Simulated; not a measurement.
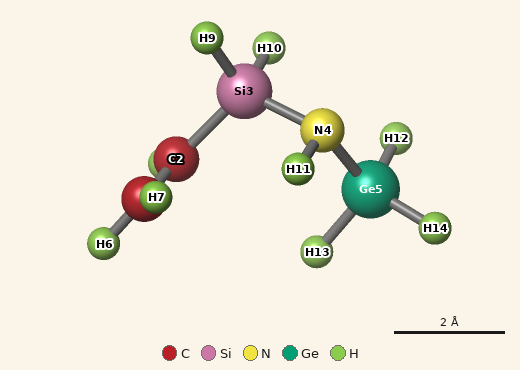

C2H9GeNSi (coarse preliminary run), before the relaxation. A ball-and-stick model, seen face on.

The start comes from a force field.

Method: RKS PBE-D4/def2-SVP.

Input
```yaml
crystal:
  periodic: [false, false, false]
  atoms:
    - {symbol: C, position_ang: [-1.566500, 0.363200, 1.541900]}
    - {symbol: C, position_ang: [-0.297200, 0.538100, 1.414600]}
    - {symbol: Si, position_ang: [0.715200, -0.815100, 0.699200]}
    - {symbol: N, position_ang: [0.328100, -1.167600, -0.975200]}
    - {symbol: Ge, position_ang: [0.663600, 0.308400, -2.030900]}
    - {symbol: H, position_ang: [-2.207200, 1.233500, 1.942700]}
    - {symbol: H, position_ang: [-2.089600, -0.499700, 1.219100]}
    - {symbol: H, position_ang: [0.226400, 1.475700, 1.730400]}
    - {symbol: H, position_ang: [0.581300, -2.006200, 1.577700]}
    - {symbol: H, position_ang: [2.165500, -0.415800, 0.764800]}
    - {symbol: H, position_ang: [-0.795700, -1.277600, -0.953100]}
    - {symbol: H, position_ang: [2.203400, 0.607200, -1.928500]}
    - {symbol: H, position_ang: [-0.171000, 1.574300, -1.507800]}
    - {symbol: H, position_ang: [0.230700, 0.052400, -3.466200]}
basis:
  gaussian: {orbitals: def2-SVP}
hamiltonian: {xc: pbe, dispersion: d4}
relax: {f_tol: 0.03, max_steps: 200}
```

Run as
```bash
dft run in.yaml --threads 2 --pin off --events-out ev --progress --plain --max-ram 32768MiB --backend cpu
```

> What does the optimiser find from here?

Over 25 accepted moves (27 points after the start) the energy falls by 74.1 kJ/mol. Largest force component: 3.8 eV/Å at the start, 0.016 eV/Å at the end. The line search rejected the trial steps at points 4, 13 of the run, counted from 0. The atom that moves furthest after the best rigid fit is H7 (1.66 Å). Largest moves by element: H 1.66 Å, C 1.03 Å, N 0.81 Å, Ge 0.64 Å, Si 0.45 Å. Near-neighbour distances that change, for instance: N4–H11 1.129 → 1.026 Å, C1–C2 1.288 → 1.349 Å, C1–H6 1.153 → 1.105 Å, C1–H7 1.059 → 1.105 Å. Bond angles that change, for instance: Si3–N4–Ge5 110.2° → 128.5°, Si3–N4–H11 102.7° → 116.5°, Ge5–N4–H11 105.7° → 114.3°. Among other motions, groups turn about C2–Si3 by about 55°.

The structure at the end:

```xyz
14

C    -1.5514    0.1176    2.5388
C    -0.6993    0.5669    1.5945
Si    0.3639   -0.5747    0.5449
N     0.0313   -0.4420   -1.1683
Ge    1.1016    0.2757   -2.5004
H    -2.1774    0.7959    3.1457
H    -1.6605   -0.9617    2.7508
H    -0.6385    1.6590    1.4210
H     0.1051   -1.9725    1.0577
H     1.8229   -0.2341    0.6975
H    -0.9262   -0.6576   -1.4659
H     2.5353    0.3373   -1.9212
H     0.6343    1.7040   -2.9136
H     1.0459   -0.6432   -3.7530
```

After the run, drawn alike:

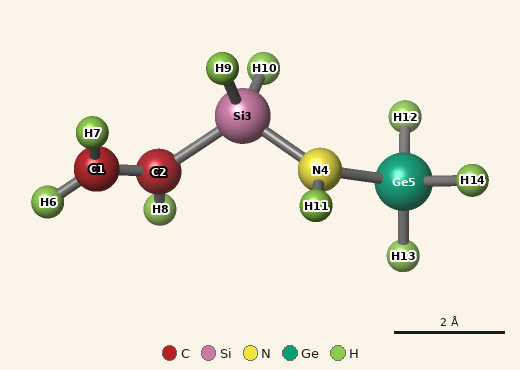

Timing: a run of the calculation behind this (14 atoms in its input) took 70 s (wall time) on 2 threads of AMD EPYC 7R13. The host was shared with other jobs. The program was a development build.
